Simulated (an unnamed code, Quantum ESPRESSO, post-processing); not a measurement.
# RbCl(001): dielectric constant from slabs in a field, part 5 of 5

How well do thin films like RbCl(001), 5 layers screen a field, with the ions clamped and free?

Quantum ESPRESSO 7.5; plane-wave DFT, LDA, GBRV ultrasoft pseudopotentials; geometry by the unnamed code with PAW datasets.

So far. Step 9 (Relaxing the ions, 5 layers: ions relaxed in a field of …): The SCF cycles converged, but the relaxation ran out of steps (nstep) before the forces met their threshold. Step 14 (Potential by pp.x, 9 layers): The slope in the vacuum is 0.100 eV/Å for an applied 0.10 V/Å, as it should be.

## Step 15: Clamped-ion dielectric constant from the field inside the slab, 9 layers

This step gave:

```
polarisability a cell      : 30.97 Å³
sheet polarisability 4πα/A : 17.44 Å
change of slope inside     : 0.04250 eV/Å
dielectric constant        : 2.352
```

Running mean over one layer period, set to zero at the slab's centre. Change of the potential energy, second field less first against z:

```
z (Å)  change of the potential energy, second field less first (eV)
  0.0                                                        -0.320
  2.5                                                         -1.01
  5.0                                                        -0.763
  7.5                                                        -0.586
 10.0                                                        -0.480
 12.5                                                        -0.374
 15.0                                                        -0.268
 17.5                                                        -0.162
 20.0                                                       -0.0554
 22.5                                                        0.0508
 25.0                                                         0.157
 27.5                                                         0.263
 30.0                                                         0.370
 32.5                                                         0.475
 35.0                                                         0.581
 37.5                                                         0.749
 40.0                                                         0.983
 42.5                                                        -0.176
```

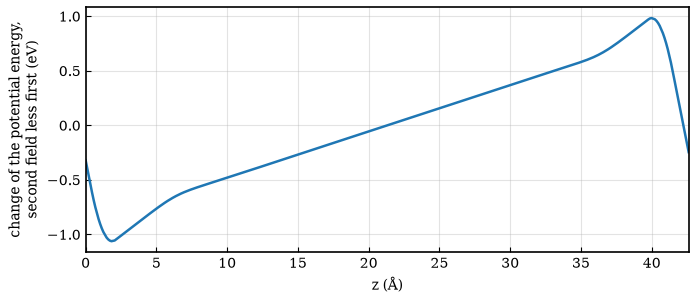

Change of the potential energy, second field less first against z.

ε = 0.1000 / 0.0425 = 2.35.

## Step 16: By thickness

Sheet polarisability 4πα/A against layers:

```
layers  sheet polarisability 4πα/A (Å)
  5.00                            9.73
  9.00                            17.4
```

The dielectric constant stays at 2.35 for layers from 5 to 9.

## Step 17: Ground state, 5 layers, with mixing_mode = local-TF and electron_maxstep = 80

A sensitivity test on the input.

Input file n5.f1.w0.in:

```
&control
  prefix = 'n5.f1.w0'
  outdir = './out'
  pseudo_dir = './pseudo'
  calculation = 'scf'
  tprnfor = .true.
  tefield = .true.
  dipfield = .true.
/
&system
  ibrav = 0
  nat = 10
  ntyp = 2
  ecutwfc = 40
  ecutrho = 200
  occupations = 'fixed'
  edir = 3
  emaxpos = 0.97
  eopreg = 0.04
  eamp = 0.00194469
/
&electrons
  conv_thr = 1e-10
  mixing_beta = 0.5
  electron_maxstep = 80
  mixing_mode = 'local-TF'
/
ATOMIC_SPECIES
  Rb  85.4678  rb_lda_v1.uspp.F.UPF
  Cl  35.4500  cl_lda_v1.4.uspp.F.UPF
CELL_PARAMETERS angstrom
  4.72347329830000 0.00000000000000 0.00000000000000
  0.00000000000000 4.72347329830000 0.00000000000000
  0.00000000000000 0.00000000000000 29.36000000000000
ATOMIC_POSITIONS crystal
  Rb  0.000000000000 0.000000000000 0.272939617544
  Cl  0.500000000000 0.500000000000 0.272148555546
  Rb  0.500000000000 0.500000000000 0.385694757710
  Cl  -0.000000000000 0.000000000000 0.385742894235
  Rb  -0.000000000000 0.000000000000 0.499999999138
  Cl  0.500000000000 0.500000000000 0.499999997873
  Rb  0.500000000000 0.500000000000 0.614305236596
  Cl  -0.000000000000 0.000000000000 0.614257114872
  Rb  -0.000000000000 0.000000000000 0.727060379943
  Cl  0.500000000000 0.500000000000 0.727851446542
K_POINTS automatic
  4 4 1 0 0 0
```

On the command line:

```console
$ OMP_NUM_THREADS=1 mpirun -n 8 pw.x -nk 1 -in n5.f1.w0.in > n5.f1.w0.out
```

What it wrote:

```text
[banner, memory and clock lines left out]
Program PWSCF v.7.5 starts
[citation notice left out]

[...]
bravais-lattice index     =            0
     lattice parameter (alat)  =       8.9261  a.u.
     unit-cell volume          =    4420.5426 (a.u.)^3
     number of atoms/cell      =           10
     number of atomic types    =            2
     number of electrons       =        80.00
     number of Kohn-Sham states=           40
     kinetic-energy cutoff     =      40.0000  Ry
     charge density cutoff     =     200.0000  Ry
     scf convergence threshold =      1.0E-10
     mixing beta               =       0.5000
     number of iterations used =            8  local-TF  mixing
     Exchange-correlation=  SLA  PZ   NOGX NOGC
                           (   1   1   0   0   0   0   0)

[...]
PseudoPot. # 1 for Rb read from file:
     ./pseudo/rb_lda_v1.uspp.F.UPF
     Pseudo is Ultrasoft + core correction, Zval =  9.0
     Generated by new atomic code, or converted to UPF format
     Using radial grid of  881 points,  6 beta functions with:
                l(1) =   0
                l(2) =   0
                l(3) =   1
                l(4) =   1
                l(5) =   2
                l(6) =   2
     Q(r) pseudized with  8 coefficients,  rinner =    1.900   1.900   1.900
                                                       1.900   1.900

     PseudoPot. # 2 for Cl read from file:
     ./pseudo/cl_lda_v1.4.uspp.F.UPF
     Pseudo is Ultrasoft + core correction, Zval =  7.0
     Generated by new atomic code, or converted to UPF format
     Using radial grid of  909 points,  6 beta functions with:
                l(1) =   0
                l(2) =   0
                l(3) =   1
                l(4) =   1
                l(5) =   2
                l(6) =   2
     Q(r) pseudized with  8 coefficients,  rinner =    1.300   1.300   1.300
                                                       1.300   1.300

     atomic species   valence    mass     pseudopotential
     Rb                9.00    85.46780     Rb( 1.00)
     Cl                7.00    35.45000     Cl( 1.00)

     No symmetry found

[...]
number of k points=    10
[...]
Dense  grid:   211097 G-vectors     FFT dimensions: (  45,  45, 250)

     Smooth grid:   150923 G-vectors     FFT dimensions: (  36,  36, 225)

     Initial potential from superposition of free atoms

     starting charge      77.4781, renormalised to      80.0000

     negative rho (up, down):  4.065E-01 0.000E+00

     Adding external electric field

     Computed dipole along edir(3) :
        Dipole               -0.0000 Ry au,         -0.0000 Debye
        Dipole field         -0.0000 Ry au,

        E field amplitude [Ha a.u.]:  1.9447E-03
        Potential amp.        0.2072 Ry
        Total length         53.2631 bohr

     Starting wfcs are   70 randomized atomic wfcs

     Self-consistent Calculation

     iteration #  1     ecut=    40.00 Ry     beta= 0.50
     Davidson diagonalization with overlap
     ethr =  1.00E-02,  avg # of iterations =  1.0

     Threshold (ethr) on eigenvalues was too large:
     Diagonalizing with lowered threshold

     Davidson diagonalization with overlap
     ethr =  4.81E-04,  avg # of iterations =  1.0

     negative rho (up, down):  3.876E-01 0.000E+00

     Adding external electric field

     Computed dipole along edir(3) :
        Dipole                0.0089 Ry au,          0.0226 Debye
        Dipole field          0.0000 Ry au,

        E field amplitude [Ha a.u.]:  1.9447E-03
        Potential amp.        0.2045 Ry
        Total length         53.2631 bohr

     total energy              =    -434.23512805 Ry
     estimated scf accuracy    <       0.40100820 Ry

     iteration #  2     ecut=    40.00 Ry     beta= 0.50
[...]
negative rho (up, down):  3.656E-01 0.000E+00

[...]
Dipole                0.0397 Ry au,          0.1009 Debye
[...]
E field amplitude [Ha a.u.]:  1.9447E-03
[...]
total energy              =    -434.09483715 Ry
     estimated scf accuracy    <       0.21797907 Ry

     iteration #  3     ecut=    40.00 Ry     beta= 0.50
[...]
negative rho (up, down):  3.937E-01 0.000E+00

[...]
Dipole                0.0525 Ry au,          0.1335 Debye
[...]
E field amplitude [Ha a.u.]:  1.9447E-03
[...]
total energy              =    -434.13959313 Ry
     estimated scf accuracy    <       0.01223168 Ry

     iteration #  4     ecut=    40.00 Ry     beta= 0.50
[...]
negative rho (up, down):  4.017E-01 0.000E+00

[...]
Dipole                0.0688 Ry au,          0.1750 Debye
[...]
E field amplitude [Ha a.u.]:  1.9447E-03
[...]
total energy              =    -434.13948444 Ry
     estimated scf accuracy    <       0.00310611 Ry

     iteration #  5     ecut=    40.00 Ry     beta= 0.50
[...]
negative rho (up, down):  3.925E-01 0.000E+00

[...]
Dipole                0.0858 Ry au,          0.2180 Debye
[...]
E field amplitude [Ha a.u.]:  1.9447E-03
[...]
total energy              =    -434.13958242 Ry
     estimated scf accuracy    <       0.00115940 Ry

     iteration #  6     ecut=    40.00 Ry     beta= 0.50
[...]
negative rho (up, down):  3.889E-01 0.000E+00

[...]
Dipole                0.1166 Ry au,          0.2963 Debye
[...]
E field amplitude [Ha a.u.]:  1.9447E-03
[...]
total energy              =    -434.13954817 Ry
     estimated scf accuracy    <       0.00084379 Ry

[...]
iteration # 24     ecut=    40.00 Ry     beta= 0.50
[...]
negative rho (up, down):  3.919E-01 0.000E+00

[...]
Dipole                0.2266 Ry au,          0.5761 Debye
[...]
E field amplitude [Ha a.u.]:  1.9447E-03
[...]
total energy              =    -434.13939685 Ry
     estimated scf accuracy    <          2.7E-09 Ry

     iteration # 25     ecut=    40.00 Ry     beta= 0.50
[...]
negative rho (up, down):  3.919E-01 0.000E+00

[...]
Dipole                0.2267 Ry au,          0.5761 Debye
[...]
E field amplitude [Ha a.u.]:  1.9447E-03
[...]
total energy              =    -434.13939685 Ry
     estimated scf accuracy    <          5.0E-10 Ry

     iteration # 26     ecut=    40.00 Ry     beta= 0.50
[...]
negative rho (up, down):  3.919E-01 0.000E+00

[...]
Dipole                0.2267 Ry au,          0.5761 Debye
[...]
E field amplitude [Ha a.u.]:  1.9447E-03
[...]
total energy              =    -434.13939685 Ry
     estimated scf accuracy    <          1.6E-10 Ry

     iteration # 27     ecut=    40.00 Ry     beta= 0.50
[...]
negative rho (up, down):  3.919E-01 0.000E+00

[...]
Dipole                0.2267 Ry au,          0.5762 Debye
[...]
E field amplitude [Ha a.u.]:  1.9447E-03
[...]
End of self-consistent calculation

          k = 0.0000 0.0000 0.0000 ( 18839 PWs)   bands (ev):

   -26.8958 -26.5060 -26.3969 -26.3372 -26.2197 -14.4695 -14.3809 -14.2970
   -14.1804 -13.8170 -11.0607 -10.9580 -10.9580 -10.6488 -10.6131 -10.6131
   -10.5387 -10.4946 -10.4946 -10.4709 -10.4036 -10.4036 -10.3149 -10.3149
   -10.3058  -3.0076  -2.8901  -2.7371  -2.6694  -2.6694  -2.6034  -2.6034
    -2.5936  -2.4902  -2.4902  -2.3623  -2.3623  -2.1993  -2.0494  -2.0494

          k = 0.0000 0.2500 0.0000 ( 18832 PWs)   bands (ev):

   -26.8936 -26.5037 -26.3946 -26.3349 -26.2175 -14.4912 -14.4085 -14.3201
   -14.2036 -13.8442 -11.0501 -10.9422 -10.9281 -10.6312 -10.5953 -10.5874
   -10.5295 -10.4790 -10.4705 -10.4688 -10.3855 -10.3723 -10.3121 -10.3030
   -10.2941  -3.0997  -3.0822  -2.9225  -2.8383  -2.7921  -2.7864  -2.7372
    -2.7220  -2.6620  -2.6159  -2.5803  -2.4903  -2.3551  -2.1890  -2.1784

[...]
highest occupied level (ev):    -2.0494

!    total energy              =    -434.13939685 Ry
     estimated scf accuracy    <          4.3E-11 Ry

     The total energy is the sum of the following terms:
     one-electron contribution =   -1918.74693513 Ry
     hartree contribution      =     975.24308266 Ry
     xc contribution           =    -112.28547464 Ry
     ewald contribution        =     621.65066583 Ry
     electric field correction =      -0.00073558 Ry

     convergence has been achieved in  27 iterations

     negative rho (up, down):  3.919E-01 0.000E+00

     Forces acting on atoms (cartesian axes, Ry/au):

     atom    1 type  1   force =     0.00000001    0.00000000    0.00818616
     atom    2 type  2   force =    -0.00000002   -0.00000002    0.00439770
     atom    3 type  1   force =    -0.00000000   -0.00000000    0.00162695
     atom    4 type  2   force =     0.00000001   -0.00000000   -0.00228181
     atom    5 type  1   force =     0.00000000    0.00000001    0.00191987
     atom    6 type  2   force =     0.00000000    0.00000000   -0.00191666
     atom    7 type  1   force =     0.00000001   -0.00000001    0.00219765
     atom    8 type  2   force =    -0.00000000    0.00000002   -0.00155650
     atom    9 type  1   force =    -0.00000000    0.00000000   -0.00442725
     atom   10 type  2   force =     0.00000000   -0.00000001   -0.00814610

     Total force =     0.013956     Total SCF correction =     0.000013

[...]
```

Beside the run it was changed from:

```
                     quantity   this run  unchanged run  difference
dipole along the normal (e·Å)     0.1200         0.1199      2.1e-5
             free energy (eV)  -5906.767      -5906.767           0
               SCF iterations         27             10
```

The free energy moves by +0 meV an atom.

The physical values in this table stay within 0.05 %.

## Step 18: Self-consistent run, 5 layers, with eamp = 0.03

Another try, with an input changed as a hurried user might.

Input file n5.f1.bad.in:

```
&control
  prefix = 'n5.f1.bad'
  outdir = './out'
  pseudo_dir = './pseudo'
  calculation = 'scf'
  tprnfor = .true.
  tefield = .true.
  dipfield = .true.
/
&system
  ibrav = 0
  nat = 10
  ntyp = 2
  ecutwfc = 40
  ecutrho = 200
  occupations = 'fixed'
  edir = 3
  emaxpos = 0.97
  eopreg = 0.04
  eamp = 0.03
/
&electrons
  conv_thr = 1e-10
  mixing_beta = 0.5
  electron_maxstep = 50
/
ATOMIC_SPECIES
  Rb  85.4678  rb_lda_v1.uspp.F.UPF
  Cl  35.4500  cl_lda_v1.4.uspp.F.UPF
CELL_PARAMETERS angstrom
  4.72347329830000 0.00000000000000 0.00000000000000
  0.00000000000000 4.72347329830000 0.00000000000000
  0.00000000000000 0.00000000000000 29.36000000000000
ATOMIC_POSITIONS crystal
  Rb  0.000000000000 0.000000000000 0.272939617544
  Cl  0.500000000000 0.500000000000 0.272148555546
  Rb  0.500000000000 0.500000000000 0.385694757710
  Cl  -0.000000000000 0.000000000000 0.385742894235
  Rb  -0.000000000000 0.000000000000 0.499999999138
  Cl  0.500000000000 0.500000000000 0.499999997873
  Rb  0.500000000000 0.500000000000 0.614305236596
  Cl  -0.000000000000 0.000000000000 0.614257114872
  Rb  -0.000000000000 0.000000000000 0.727060379943
  Cl  0.500000000000 0.500000000000 0.727851446542
K_POINTS automatic
  4 4 1 0 0 0
```

On the command line:

```console
$ OMP_NUM_THREADS=1 mpirun -n 8 pw.x -nk 1 -in n5.f1.bad.in > n5.f1.bad.out
```

What it wrote:

```text
[banner, memory and clock lines left out]
Program PWSCF v.7.5 starts

          URL

     Presently no symmetry can be used with electric field

     bravais-lattice index     =            0
     lattice parameter (alat)  =       8.9261  a.u.
     unit-cell volume          =    4420.5426 (a.u.)^3
     number of atoms/cell      =           10
     number of atomic types    =            2
     number of electrons       =        80.00
     number of Kohn-Sham states=           40
     kinetic-energy cutoff     =      40.0000  Ry
     charge density cutoff     =     200.0000  Ry
     scf convergence threshold =      1.0E-10
     mixing beta               =       0.5000
     number of iterations used =            8  plain     mixing
     Exchange-correlation=  SLA  PZ   NOGX NOGC
                           (   1   1   0   0   0   0   0)

     celldm(1)=   8.926071  celldm(2)=   0.000000  celldm(3)=   0.000000
     celldm(4)=   0.000000  celldm(5)=   0.000000  celldm(6)=   0.000000

     crystal axes: (cart. coord. in units of alat)
               a(1) = (   1.000000   0.000000   0.000000 )
               a(2) = (   0.000000   1.000000   0.000000 )
               a(3) = (   0.000000   0.000000   6.215765 )

     reciprocal axes: (cart. coord. in units 2 pi/alat)
               b(1) = (  1.000000  0.000000  0.000000 )
               b(2) = (  0.000000  1.000000  0.000000 )
               b(3) = (  0.000000  0.000000  0.160881 )

     PseudoPot. # 1 for Rb read from file:
     ./pseudo/rb_lda_v1.uspp.F.UPF
     Pseudo is Ultrasoft + core correction, Zval =  9.0
     Generated by new atomic code, or converted to UPF format
     Using radial grid of  881 points,  6 beta functions with:
                l(1) =   0
                l(2) =   0
                l(3) =   1
                l(4) =   1
                l(5) =   2
                l(6) =   2
     Q(r) pseudized with  8 coefficients,  rinner =    1.900   1.900   1.900
                                                       1.900   1.900

     PseudoPot. # 2 for Cl read from file:
     ./pseudo/cl_lda_v1.4.uspp.F.UPF
     Pseudo is Ultrasoft + core correction, Zval =  7.0
     Generated by new atomic code, or converted to UPF format
     Using radial grid of  909 points,  6 beta functions with:
                l(1) =   0
                l(2) =   0
                l(3) =   1
                l(4) =   1
                l(5) =   2
                l(6) =   2
     Q(r) pseudized with  8 coefficients,  rinner =    1.300   1.300   1.300
                                                       1.300   1.300

     atomic species   valence    mass     pseudopotential
     Rb                9.00    85.46780     Rb( 1.00)
     Cl                7.00    35.45000     Cl( 1.00)

     No symmetry found

   Cartesian axes

[...]
ethr =  5.28E-07,  avg # of iterations =  2.0

     negative rho (up, down):  3.920E-01 0.000E+00

     Adding external electric field

     Computed dipole along edir(3) :
        Dipole                5.9632 Ry au,         15.1570 Debye
        Dipole field          0.0170 Ry au,

        E field amplitude [Ha a.u.]:  3.0000E-02
        Potential amp.        1.3900 Ry
        Total length         53.2631 bohr

     total energy              =    -434.29477011 Ry
     estimated scf accuracy    <       0.00049134 Ry

     iteration # 47     ecut=    40.00 Ry     beta= 0.50
     Davidson diagonalization with overlap
     ethr =  5.28E-07,  avg # of iterations =  2.0

     negative rho (up, down):  3.920E-01 0.000E+00

     Adding external electric field

     Computed dipole along edir(3) :
        Dipole                5.9599 Ry au,         15.1486 Debye
        Dipole field          0.0169 Ry au,

        E field amplitude [Ha a.u.]:  3.0000E-02
        Potential amp.        1.3910 Ry
        Total length         53.2631 bohr

     total energy              =    -434.29467546 Ry
     estimated scf accuracy    <       0.00026301 Ry

     iteration # 48     ecut=    40.00 Ry     beta= 0.50
     Davidson diagonalization with overlap
     ethr =  3.29E-07,  avg # of iterations =  2.0

     negative rho (up, down):  3.920E-01 0.000E+00

     Adding external electric field

     Computed dipole along edir(3) :
        Dipole                5.9621 Ry au,         15.1543 Debye
        Dipole field          0.0169 Ry au,

        E field amplitude [Ha a.u.]:  3.0000E-02
        Potential amp.        1.3903 Ry
        Total length         53.2631 bohr

     total energy              =    -434.29464162 Ry
     estimated scf accuracy    <       0.00007096 Ry

     iteration # 49     ecut=    40.00 Ry     beta= 0.50
     Davidson diagonalization with overlap
     ethr =  8.87E-08,  avg # of iterations =  3.0

     negative rho (up, down):  3.920E-01 0.000E+00

     Adding external electric field

     Computed dipole along edir(3) :
        Dipole                5.9600 Ry au,         15.1488 Debye
        Dipole field          0.0169 Ry au,

        E field amplitude [Ha a.u.]:  3.0000E-02
        Potential amp.        1.3910 Ry
        Total length         53.2631 bohr

     total energy              =    -434.29464956 Ry
     estimated scf accuracy    <       0.00000049 Ry

     iteration # 50     ecut=    40.00 Ry     beta= 0.50
     Davidson diagonalization with overlap
     c_bands:  1 eigenvalues not converged
     c_bands:  1 eigenvalues not converged
     c_bands:  1 eigenvalues not converged
     c_bands:  1 eigenvalues not converged
     c_bands:  1 eigenvalues not converged
     ethr =  6.09E-10,  avg # of iterations = 12.0

     negative rho (up, down):  3.920E-01 0.000E+00

     Adding external electric field

     Computed dipole along edir(3) :
        Dipole                5.9599 Ry au,         15.1486 Debye
        Dipole field          0.0169 Ry au,

        E field amplitude [Ha a.u.]:  3.0000E-02
        Potential amp.        1.3910 Ry
        Total length         53.2631 bohr

     total energy              =    -434.31901471 Ry
     estimated scf accuracy    <       5.43943866 Ry

     End of self-consistent calculation

     convergence NOT achieved after  50 iterations: stopping

     XML data file, charge density

```

The run ended without convergence. The estimated SCF accuracy went from 1.97e+03 Ry in the first cycle kept to 4.9e-07 Ry at best and 5.44 Ry in the last. The change made on purpose: a field far too strong.

More iterations help only where the error still falls; otherwise the mixing, the start or the set-up has to change.

## Step 19: A check by hand

A slab of thickness t takes t(1 − 1/ε) off the field's path. Four layers: (17.441 − 9.728) / 13.409 = 0.5752, so ε = 1/(1 − 0.5752) = 2.35.

## Step 20: What came out

| Quantity | Value |
| --- | --- |
| clamped-ion dielectric constant, 5 layers | 2.35 |
| clamped-ion dielectric constant, 9 layers | 2.35 |
| sheet polarisability, 5 layers | 9.73 Å |
| sheet polarisability, 9 layers | 17.4 Å |

What this shows: The electronic dielectric constant inside comes to 2.35; the relaxed-ion value was not obtained, because the relaxations did not both finish (LDA, GBRV ultrasoft). Four more layers add 13.41 Å and 7.71 Å of sheet polarisability; 1 − 1/ε = 0.575 then gives ε = 2.35 for the interior, free of the surfaces. The cubic lattice constant was set to 6.68 Å, near the PBE value. These functionals tend to put the electronic constant too high, and five layers have little bulk-like interior.

[Logs are printed without paths, hosts, clocks, repeated set-up lines and the standing remarks that a program may print on its own settings, such as how far it seeks lower states.]

[Hosts, paths, dates, database ids (printed as entryN), source tags and the programs' standing remarks are cut or masked in the printed files.]

[Maps of the electrostatic potential energy from the unnamed code leave out the sawtooth potential of an applied field or a dipole correction, so their vacuum need not be flat; planar profiles and work functions include it.]
